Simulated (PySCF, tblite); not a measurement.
# C7H10GaN: geometry, infrared bands and NMR shifts

Aim: predict the infrared bands and NMR shifts of C7H10GaN (`C#[C][Ga@H-]([CH2]C=C)[N+]#CC`).

Programs: tblite 0.8.0 and PySCF 2.14.0, with density-fitted response routines of our own. Each step states its level of theory. These are calculated values for one molecule in the gas phase, unless marked as measured. Atoms are numbered from 0 throughout.

### 1 Starting geometry

19 atoms, charge 0, multiplicity 1; geometry from: force field or distance geometry start.

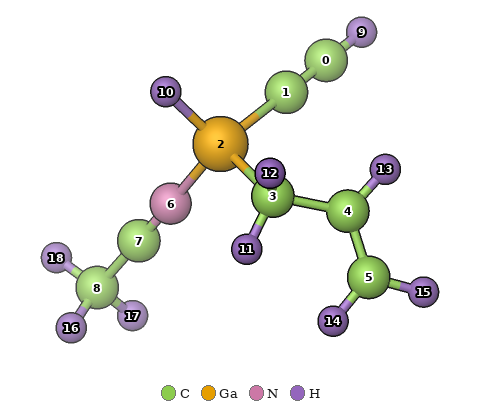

As it starts; carbon green, gallium amber, nitrogen pink, hydrogen purple, atoms numbered.

### 2 Relaxing the molecule with GFN2-xTB

The job: settings as JSON, then the geometry in Å.

```
{"job": {"kind": "relax", "xc": "GFN2-xTB", "basis": "xTB"}, "charge": 0, "multiplicity": 1}
C     -0.827400     3.360700     0.218300
C     -0.526400     2.341100    -0.369300
Ga     0.012800     0.707300    -1.300500
C     -1.466300    -0.611000    -1.251100
C     -2.435600    -0.406300    -0.131300
C     -2.595000    -1.373900     0.757000
N      1.546000     0.095000    -0.426700
C      2.508900    -0.291700     0.107600
C      3.737500    -0.795100     0.752200
H     -1.103800     4.256600     0.732100
H      0.379300     1.005500    -2.841800
H     -0.992400    -1.619400    -1.059400
H     -2.011500    -0.730900    -2.192600
H     -3.015600     0.505100    -0.036600
H     -2.032600    -2.304700     0.710000
H     -3.292900    -1.280900     1.615100
H      3.891300    -1.850200     0.449900
H      3.602500    -0.792200     1.840000
H      4.611500    -0.205900     0.434800
```

On the command line:

```sh
$ OMP_NUM_THREADS=1 python probes_run.py task.json out
```

One launch serves the whole session: the jobs run in the order shown.

Standard output:

```text
step      E/eV     max force
  0    -653.71016    2.657
  1    -653.86753    4.063
  2    -653.92458    3.870
  3    -654.05370    0.730
  4    -654.08479    1.280
  5    -654.12281    1.224
  6    -654.15596    0.773
  7    -654.17919    0.475
  8    -654.19303    0.394
  9    -654.20819    0.335
 10    -654.22424    0.270
 11    -654.23543    0.270
 12    -654.24195    0.240
 13    -654.24710    0.174
 14    -654.25261    0.189
 15    -654.25749    0.214
 16    -654.26091    0.177
 17    -654.26326    0.110
 18    -654.26529    0.113
 19    -654.26696    0.088
 20    -654.26807    0.076
 21    -654.26890    0.069
 22    -654.26977    0.072
 23    -654.27075    0.072
 24    -654.27168    0.067
 25    -654.27248    0.064
 26    -654.27322    0.067
 27    -654.27395    0.081
 28    -654.27463    0.062
 29    -654.27522    0.055
 30    -654.27574    0.055
 31    -654.27631    0.074
 32    -654.27703    0.072
 33    -654.27797    0.086
 34    -654.27917    0.094
 35    -654.28049    0.076
 36    -654.28174    0.069
 37    -654.28283    0.071
 38    -654.28392    0.088
 39    -654.28516    0.089
 40    -654.28650    0.097
 41    -654.28772    0.080
 42    -654.28874    0.074
 43    -654.28956    0.073
 44    -654.29020    0.064
 45    -654.29077    0.050
 46    -654.29129    0.052
 47    -654.29174    0.051
 48    -654.29219    0.053
 49    -654.29268    0.052
 50    -654.29320    0.051
 51    -654.29364    0.094
 52    -654.29394    0.046
 53    -654.29421    0.046
 54    -654.29460    0.049
 55    -654.29522    0.060
 56    -654.29608    0.067
 57    -654.29716    0.082
 58    -654.29831    0.083
 59    -654.29960    0.111
 60    -654.30076    0.090
 61    -654.30146    0.081
 62    -654.30183    0.052
 63    -654.30206    0.037
 64    -654.30223    0.033
 65    -654.30241    0.041
 66    -654.30259    0.041
 67    -654.30280    0.045
 68    -654.30305    0.047
 69    -654.30324    0.041
 70    -654.30343    0.037
 71    -654.30361    0.045
 72    -654.30380    0.047
 73    -654.30399    0.035
 74    -654.30415    0.031
 75    -654.30430    0.035
 76    -654.30445    0.041
 77    -654.30465    0.049
 78    -654.30491    0.055
 79    -654.30518    0.038
 80    -654.30537    0.030
 81    -654.30552    0.035
 82    -654.30572    0.043
 83    -654.30599    0.041
 84    -654.30627    0.033
 85    -654.30649    0.049
 86    -654.30663    0.037
 87    -654.30678    0.042
 88    -654.30694    0.036
 89    -654.30708    0.028
 90    -654.30721    0.031
 91    -654.30735    0.031
 92    -654.30757    0.039
 93    -654.30784    0.046
 94    -654.30807    0.042
 95    -654.30819    0.023
 96    -654.30823    0.021
 97    -654.30828    0.021
 98    -654.30836    0.028
 99    -654.30852    0.045
100    -654.30877    0.068
101    -654.30911    0.075
102    -654.30951    0.059
103    -654.31000    0.052
104    -654.31060    0.059
105    -654.31127    0.056
106    -654.31192    0.160
107    -654.31237    0.122
108    -654.31311    0.133
109    -654.31412    0.123
110    -654.31562    0.084
111    -654.31491    0.317
112    -654.31841    0.207
113    -654.31944    0.079
114    -654.32062    0.147
115    -654.32155    0.128
116    -654.32296    0.084
117    -654.32432    0.074
118    -654.32527    0.086
119    -654.32634    0.123
120    -654.32716    0.108
121    -654.32791    0.073
122    -654.32845    0.108
123    -654.32914    0.104
124    -654.33045    0.172
125    -654.33152    0.074
126    -654.33233    0.156
127    -654.33311    0.088
128    -654.33378    0.084
129    -654.33478    0.074
130    -654.33544    0.073
131    -654.33606    0.076
132    -654.33662    0.074
133    -654.33687    0.095
134    -654.33718    0.050
135    -654.33779    0.055
136    -654.33837    0.070
137    -654.33894    0.167
138    -654.33966    0.079
139    -654.34037    0.055
140    -654.34129    0.154
141    -654.34196    0.084
142    -654.34251    0.064
143    -654.34291    0.062
144    -654.34338    0.049
145    -654.34385    0.054
146    -654.34453    0.074
147    -654.34504    0.082
148    -654.34595    0.115
149    -654.34667    0.152
150    -654.34648    0.231
151    -654.34805    0.097
152    -654.34852    0.042
153    -654.34945    0.066
154    -654.34997    0.081
155    -654.35115    0.060
156    -654.35176    0.163
157    -654.35240    0.069
158    -654.35321    0.186
159    -654.35439    0.125
160    -654.35509    0.099
161    -654.35586    0.066
162    -654.35656    0.052
163    -654.35710    0.055
164    -654.35778    0.084
165    -654.35827    0.061
166    -654.35859    0.155
167    -654.35899    0.044
168    -654.35948    0.086
169    -654.36010    0.096
170    -654.36072    0.089
171    -654.36158    0.079
172    -654.36273    0.096
173    -654.36424    0.148
174    -654.36579    0.187
175    -654.36753    0.189
176    -654.36880    0.263
177    -654.37143    0.142
178    -654.37339    0.113
179    -654.37508    0.146
180    -654.37625    0.172
181    -654.37742    0.149
182    -654.37856    0.173
183    -654.37952    0.067
184    -654.38017    0.069
185    -654.38067    0.058
186    -654.38094    0.144
187    -654.38146    0.084
188    -654.38188    0.044
189    -654.38242    0.045
190    -654.38294    0.051
191    -654.38343    0.058
192    -654.38375    0.085
193    -654.38400    0.084
194    -654.38431    0.081
195    -654.38474    0.052
196    -654.38522    0.044
197    -654.38567    0.044
198    -654.38607    0.064
199    -654.38651    0.082
200    -654.38707    0.095
201    -654.38776    0.090
202    -654.38858    0.088
203    -654.38948    0.086
204    -654.39035    0.070
205    -654.39104    0.068
206    -654.39162    0.087
207    -654.39218    0.060
208    -654.39276    0.074
209    -654.39330    0.057
210    -654.39365    0.077
211    -654.39397    0.039
212    -654.39422    0.036
213    -654.39448    0.037
214    -654.39471    0.041
215    -654.39499    0.051
216    -654.39528    0.063
217    -654.39574    0.085
218    -654.39650    0.112
219    -654.39771    0.132
220    -654.39919    0.176
221    -654.40048    0.131
222    -654.40152    0.092
223    -654.40246    0.137
224    -654.40338    0.077
225    -654.40406    0.133
226    -654.40455    0.186
227    -654.40515    0.087
228    -654.40546    0.038
229    -654.40585    0.048
230    -654.40610    0.058
231    -654.40639    0.054
232    -654.40660    0.057
233    -654.40677    0.047
234    -654.40691    0.047
235    -654.40705    0.042
236    -654.40718    0.036
237    -654.40728    0.030
238    -654.40736    0.017
239    -654.40741    0.013
240    -654.40743    0.013
241    -654.40746    0.010
242    -654.40749    0.013
243    -654.40751    0.010
244    -654.40752    0.008
```

Hardware: 1 thread of Arm Neoverse V1, shared host.

The steps of the relaxation: (not every step is listed)

| step | energy from step 0 (eV) | largest force (eV/Å) |
| --- | --- | --- |
| 0 | 0.0000 | 2.6574 |
| 1 | -0.1574 | 4.0631 |
| 2 | -0.2144 | 3.8698 |
| 3 | -0.3435 | 0.7303 |
| 4 | -0.3746 | 1.2798 |
| 5 | -0.4126 | 1.2240 |
| 6 | -0.4458 | 0.7725 |
| 7 | -0.4690 | 0.4751 |
| 8 | -0.4829 | 0.3942 |
| 31 | -0.5661 | 0.0735 |
| 54 | -0.5844 | 0.0493 |
| 77 | -0.5945 | 0.0485 |
| 100 | -0.5986 | 0.0682 |
| 123 | -0.6190 | 0.1037 |
| 146 | -0.6344 | 0.0736 |
| 169 | -0.6499 | 0.0960 |
| 192 | -0.6736 | 0.0854 |
| 215 | -0.6848 | 0.0507 |
| 238 | -0.6972 | 0.0170 |
| 239 | -0.6973 | 0.0129 |
| 240 | -0.6973 | 0.0130 |
| 241 | -0.6973 | 0.0103 |
| 242 | -0.6973 | 0.0129 |
| 243 | -0.6974 | 0.0105 |
| 244 | -0.6974 | 0.0081 |

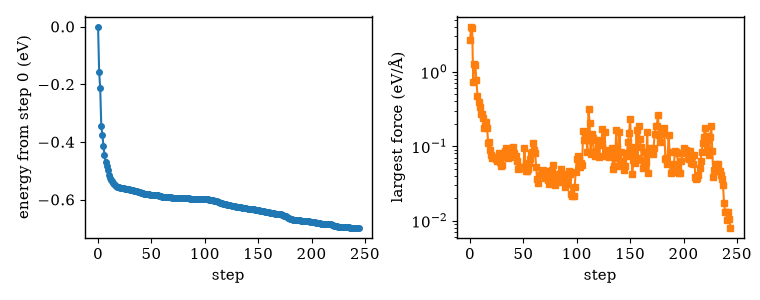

Energy and largest force along the relaxation.

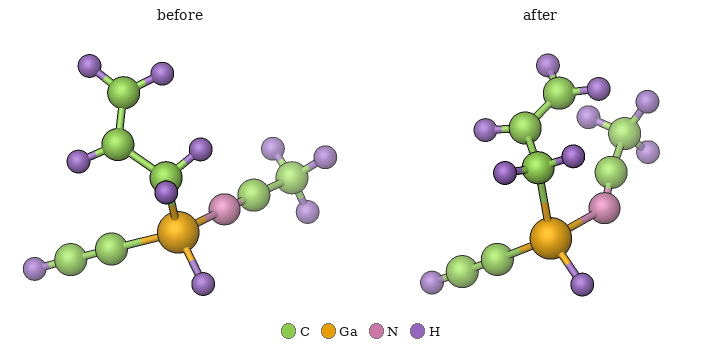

The geometry before (left) and after (right).

Distances of close pairs at the start and the end, largest changes first:

| bond | before (Å) | after (Å) | change (Å) |
| --- | --- | --- | --- |
| Ga2–N6 | 1.868 | 2.039 | +0.171 |
| Ga2–C3 | 1.982 | 2.062 | +0.080 |
| Ga2–H10 | 1.612 | 1.547 | -0.065 |
| C7–C8 | 1.476 | 1.427 | -0.049 |
| C3–H11 | 1.131 | 1.096 | -0.035 |
| C5–H15 | 1.110 | 1.078 | -0.032 |
| C3–C4 | 1.495 | 1.471 | -0.024 |
| C8–H16 | 1.108 | 1.089 | -0.019 |

The next job starts from the end point, and lists it.

### 3 Harmonic vibrations with GFN2-xTB

The job: settings as JSON, then the geometry in Å.

```
{"job": {"kind": "ir", "xc": "GFN2-xTB", "basis": "xTB"}, "charge": 0, "multiplicity": 1}
C     -0.376846     3.641479    -0.219426
C     -0.301295     2.613436    -0.850614
Ga    -0.298261     0.944000    -1.878374
C     -1.639489    -0.506486    -1.286334
C     -1.503712    -0.649248     0.171299
C     -0.800710    -1.601460     0.779012
N      1.308835     0.085275    -0.964031
C      1.623463    -0.402443     0.031713
C      2.220933    -0.942778     1.209317
H     -0.428849     4.542327     0.329114
H      0.191971     1.071927    -3.339686
H     -1.438543    -1.451233    -1.803909
H     -2.649839    -0.172284    -1.550492
H     -1.958152     0.135790     0.768254
H     -0.365854    -2.419113     0.223718
H     -0.715357    -1.648475     1.852868
H      2.130553    -2.027893     1.213141
H      1.715704    -0.539424     2.085631
H      3.275644    -0.664149     1.236502
```

Standard output:

```text
mode    cm-1     km/mol
  1      19.8      7.52
  2      38.5      4.50
  3      52.4      4.36
  4      93.4      2.85
  5     107.1      1.55
  6     122.1      0.58
  7     126.4      1.14
  8     165.9      2.41
  9     188.8      7.96
 10     211.5     22.39
 11     213.1      7.42
 12     249.7     32.31
 13     355.6     12.98
 14     376.7      1.35
 15     392.3      2.95
 16     434.1     32.98
 17     468.1     86.02
 18     479.5     72.29
 19     567.3    207.94
 20     657.0    101.40
 21     673.9     24.28
 22     676.2     54.36
 23     678.5     73.83
 24     853.9     27.33
 25     952.5     27.43
 26     984.4     14.76
 27     989.5     34.30
 28     999.6     51.71
 29    1006.7      0.77
 30    1028.2     11.66
 31    1068.8    100.43
 32    1183.7     19.19
 33    1289.4      2.03
 34    1356.1     42.20
 35    1392.6     14.75
 36    1398.4     15.85
 37    1406.8     20.80
 38    1444.6      0.86
 39    1665.8     53.05
 40    1721.3    421.48
 41    2137.6     23.33
 42    2317.8    211.78
 43    2893.1     35.46
 44    2907.1     37.12
 45    2997.0      1.43
 46    3012.1     38.83
 47    3023.4      0.24
 48    3026.4      2.72
 49    3069.9     31.77
 50    3097.8     67.06
 51    3307.4     10.30
```

Which atoms move in the most intense modes:

| cm⁻¹ | km/mol | atoms |
| --- | --- | --- |
| 468 | 86.0 | H10 71 % |
| 480 | 72.3 | C3 30 %, Ga2 16 %, H10 14 % |
| 567 | 207.9 | H10 84 % |
| 657 | 101.4 | H12 32 %, C3 22 %, H11 20 % |
| 678 | 73.8 | H9 71 %, C0 15 % |
| 1069 | 100.4 | H12 38 %, H11 28 %, C3 24 % |
| 1721 | 421.5 | H10 98 % |
| 2318 | 211.8 | C7 61 %, N6 37 % |

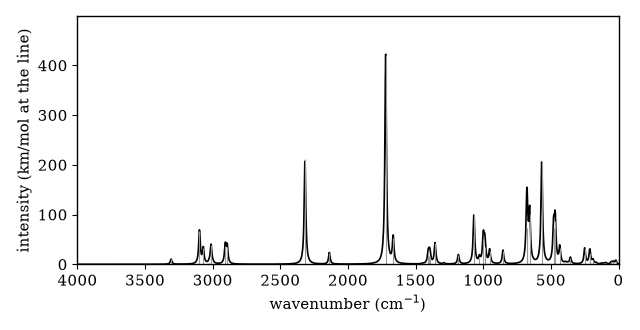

The infrared spectrum from these modes, unscaled. Lines are broadened to a width of 14 cm⁻¹ (Lorentzian).

### 4 Shielding tensors: PBE0/pcSseg-1

Same as in step 3 but for these lines:

```diff
@@ -1,2 +1,2 @@
-{"job": {"kind": "ir", "xc": "GFN2-xTB", "basis": "xTB"}, "charge": 0, "multiplicity": 1}
+{"job": {"kind": "nmr", "xc": "PBE0", "basis": "pcSseg-1"}, "charge": 0, "multiplicity": 1}
 C     -0.376846     3.641479    -0.219426
```

Level: GIAO PBE0/pcSseg-1 NMR shielding, non-relativistic, gas phase.

Standard output:

```text
coarse grid: 73520 points
cycle   1  E = -2251.2168950864  dE =  4.201e-01  |g| = 1.110e+00  |ddm| = 4.138e+00
cycle   2  E = -2251.0614563757  dE =  1.554e-01  |g| = 1.440e+00  |ddm| = 1.623e+00
cycle   3  E = -2251.3442866311  dE = -2.828e-01  |g| = 3.755e-01  |ddm| = 1.024e+00
cycle   4  E = -2251.3727729816  dE = -2.849e-02  |g| = 1.013e-01  |ddm| = 2.644e-01
cycle   5  E = -2251.3746616585  dE = -1.889e-03  |g| = 1.965e-02  |ddm| = 8.198e-02
cycle   6  E = -2251.3747306018  dE = -6.894e-05  |g| = 9.282e-03  |ddm| = 2.021e-02
cycle   7  E = -2251.3747499893  dE = -1.939e-05  |g| = 3.016e-03  |ddm| = 7.631e-03
cycle   8  E = -2251.3747522324  dE = -2.243e-06  |g| = 4.774e-04  |ddm| = 2.336e-03
final grid: 156464 points
cycle   9  E = -2251.3747634110  dE =  1.108e-07  |g| = 9.417e-04  |ddm| = 2.245e-03
cycle  10  E = -2251.3747624757  dE =  9.353e-07  |g| = 2.175e-03  |ddm| = 2.249e-03
cycle  11  E = -2251.3747636346  dE = -1.159e-06  |g| = 1.892e-04  |ddm| = 1.485e-03
cycle  12  E = -2251.3747636429  dE = -8.259e-09  |g| = 4.266e-05  |ddm| = 1.574e-04
cycle  13  E = -2251.3747636433  dE = -4.011e-10  |g| = 8.931e-06  |ddm| = 3.277e-05
converged SCF energy = -2251.3747636433

GIAO shielding tensors (ppm)
atom      isotropic    diamagn.    paramagn.     s11        s22        s33       span
  0 C       86.175     262.421    -176.247     -0.583      2.581    256.526    257.110
  1 C       86.222     264.823    -178.601    -17.373    -14.305    290.343    307.716
  2 Ga    1479.321    2636.405   -1157.083   1373.913   1449.325   1614.726    240.813
  3 C      155.316     253.874     -98.559    133.052    159.053    173.842     40.790
  4 C       28.653     258.932    -230.279    -96.264     17.501    164.722    260.987
  5 C       76.732     261.116    -184.383    -27.174    100.675    156.696    183.871
  6 N       18.106     339.853    -321.747   -135.097    -83.019    272.433    407.530
  7 C       52.906     270.232    -217.326    -60.050    -48.989    267.757    327.807
  8 C      179.552     250.732     -71.180    166.904    175.215    196.536     29.632
  9 H       30.172      34.336      -4.164     24.593     24.812     41.112     16.518
 10 H       27.333      27.451      -0.118     20.920     21.836     39.245     18.325
 11 H       30.299      31.986      -1.686     25.883     27.908     37.107     11.224
 12 H       29.436      29.761      -0.325     25.842     26.897     35.570      9.728
 13 H       24.943      34.704      -9.761     22.237     24.819     27.773      5.537
 14 H       27.301      35.436      -8.135     22.608     27.456     31.839      9.231
 15 H       27.035      34.837      -7.802     23.219     27.601     30.285      7.066
 16 H       29.258      28.857       0.401     24.502     27.986     35.286     10.785
 17 H       29.101      31.471      -2.370     24.383     28.245     34.676     10.292
 18 H       29.136      25.949       3.188     23.520     26.664     37.225     13.705
```

Run time: 64 s. Hardware: 1 thread of Arm Neoverse V1, shared host; peak memory 1.1 GiB.

The references, computed at this level on geometries of the same kind, shield at (ppm): 1H TMS 31.72, 13C TMS 186.9, 15N NH3 267.7. Their shielding less the atom's gives the shift. The references are single molecules in the gas phase, so shifts against H2O, NH3, PH3, H3PO4 or CFCl3 are not on the usual liquid scales and can be off by tens of ppm. Atoms listed in one row are averaged.

| atoms | environment | σ (ppm) | δ (ppm) |
| --- | --- | --- | --- |
| C4 | alkene CH | 28.7 | 158.3 |
| C7 | nitrilium-type carbon | 52.9 | 134.0 |
| C5 | terminal =CH2 carbon | 76.7 | 110.2 |
| C0 | terminal alkyne carbon | 86.2 | 100.8 |
| C1 | alkyne carbon | 86.2 | 100.7 |
| C3 | allylic sp3 CH2 bonded to Ga | 155.3 | 31.6 |
| C8 | methyl carbon α to a nitrile | 179.6 | 7.4 |
| H13 | hydrogen on an alkene CH | 24.94 | 6.77 |
| H15 | hydrogen on a terminal =CH2 carbon | 27.03 | 4.68 |
| H14 | hydrogen on a terminal =CH2 carbon | 27.30 | 4.42 |
| H10 | hydrogen on a Ga bonded to 2 C, N | 27.33 | 4.38 |
| H16, H17, H18 | hydrogen on a methyl carbon α to a nitrile | 29.17 | 2.55 |
| H12 | hydrogen on an allylic sp3 CH2 bonded to Ga | 29.44 | 2.28 |
| H9 | hydrogen on a terminal alkyne carbon | 30.17 | 1.54 |
| H11 | hydrogen on an allylic sp3 CH2 bonded to Ga | 30.30 | 1.42 |
| Ga2 | Ga bonded to 2 C, N, H | 1479 | – |
| N6 | donor nitrogen of a Lewis adduct | 18.1 | 249.6 |

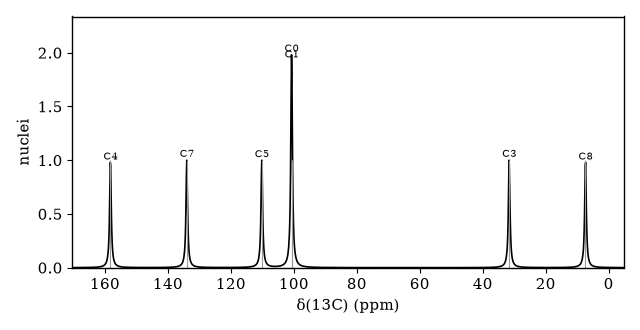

13C lines at the computed shifts, without couplings. Lines are broadened to a width of 0.60 ppm (Lorentzian).

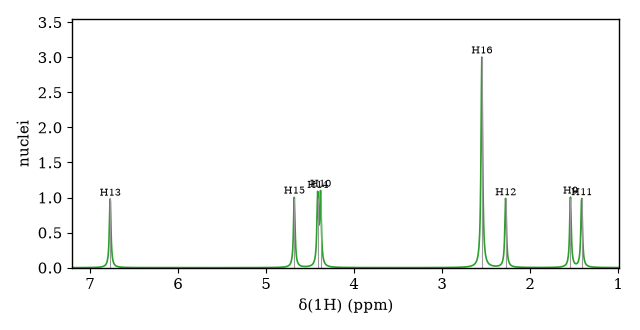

1H lines at the computed shifts, without couplings. Lines are broadened to a width of 0.02 ppm (Lorentzian).

The run also stored atomic charges by several schemes (e):

| atoms | Mulliken | IAO | Hirshfeld | ESP fit |
| --- | --- | --- | --- | --- |
| C0 | -0.30 | -0.25 | -0.14 | -0.38 |
| C1 | -0.21 | -0.30 | -0.22 | -0.28 |
| Ga2 | 0.87 | 0.58 | 0.36 | 0.70 |
| C3 | -0.51 | -0.53 | -0.18 | -0.64 |
| C4 | -0.19 | -0.09 | -0.04 | 0.19 |
| C5 | -0.25 | -0.39 | -0.14 | -0.72 |
| N6 | -0.48 | -0.18 | -0.12 | -0.38 |
| C7 | 0.21 | 0.27 | 0.18 | 0.51 |
| C8 | -0.19 | -0.45 | -0.07 | -0.56 |

IAO charges:

C0 -0.25; C1 -0.30; Ga2 0.58; C3 -0.53; C4 -0.09; C5 -0.39; N6 -0.18; C7 0.27; C8 -0.45; H9 0.19; H10 -0.16; H11 0.14; H12 0.15; H13 0.15; H14 0.13; H15 0.14; H16 0.20; H17 0.21; H18 0.20

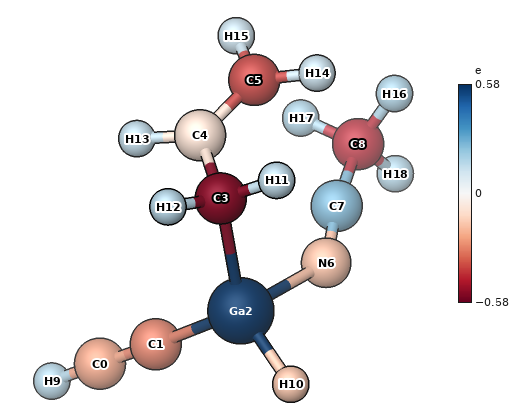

IAO charges, as colours on the atoms.

Mayer bond orders: C0–C1 2.66, C1–Ga2 0.71, Ga2–C3 0.74, C3–C4 1.10, C4–C5 1.87, Ga2–N6 0.30, N6–C7 2.67, C7–C8 1.09.

The fields below are evaluated on a grid from the run's orbitals.

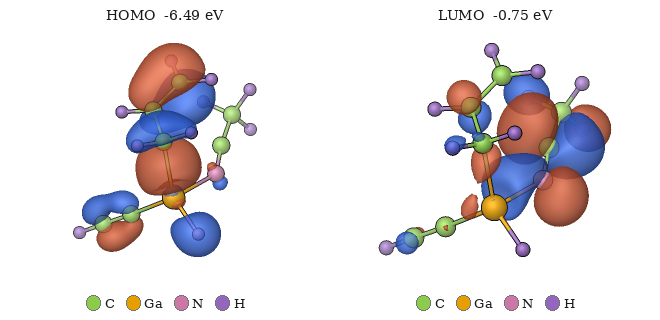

PBE0/pcSseg-1 orbitals near the gap, drawn at the value that encloses 70 % of each; the two colours are the two signs.

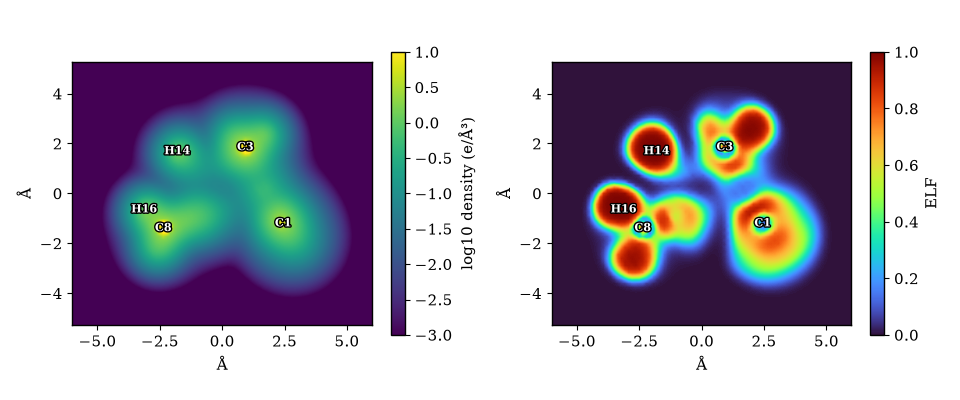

Density (left) and ELF (right) in a plane through or near 5 of the atoms.

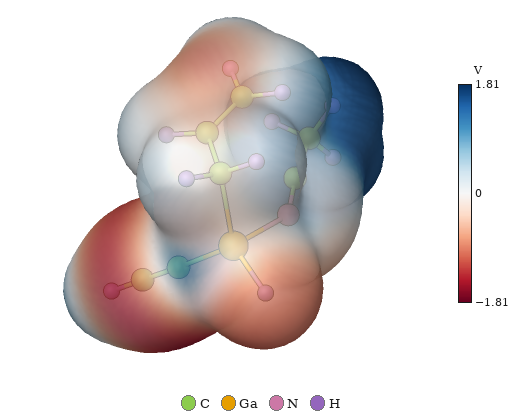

Electrostatic potential on the surface of density 0.002 e/bohr³; red is low, blue high. It runs from -1.45 V near C1 to 1.81 V near H18.

### 5 Results

| quantity | value |
| --- | --- |
| strongest single infrared mode (GFN2-xTB) | 1721 cm⁻¹, 421 km/mol |
| zero-point energy (GFN2-xTB) | 85.6 kcal/mol |
| 13C shifts against TMS (PBE0/pcSseg-1) | 158.3, 134.0, 110.2, 100.8, 100.7, 31.6, 7.4 ppm |
| 1H shifts against TMS (PBE0/pcSseg-1, means over atoms taken as alike) | 6.77, 4.68, 4.42, 4.38, 2.55, 2.28, 1.54, 1.42 ppm |
| 15N shifts against NH3 (PBE0/pcSseg-1) | 249.6 ppm |
| shieldings of Ga (PBE0/pcSseg-1) | Ga2 1479.3 ppm |
| surface potential, least and greatest | -1.45 V and 1.81 V |

**Reading.** Relaxing lowered the energy by 0.697 eV in 244 steps; the close pair that moved most is Ga2–N6, from 1.868 to 2.039 Å. All 51 modes are real, so the xTB geometry is a minimum. The strongest single mode, at 1721 cm⁻¹, moves mainly H10. GFN2-xTB is a fitted tight-binding method: band positions and strengths are rough. Its intensities can rank the bands wrongly. C4 (alkene CH) lies farthest downfield among carbon, at 158.3 ppm; the olefinic region. The most deshielded hydrogen is H13 (hydrogen on an alkene CH), at 6.77 ppm: olefinic region. At PBE0/pcSseg-1: The widest tensor belongs to N6: span 408 ppm, with a paramagnetic part of -322 ppm. At PBE0/pcSseg-1, counted by nearest atom on the grid, the HOMO lies on C5 25 %; C3 18 %, the LUMO on C7 35 %; N6 26 %. Spin-orbit coupling is left out, which matters for shieldings and couplings at and beside the heavy atoms.
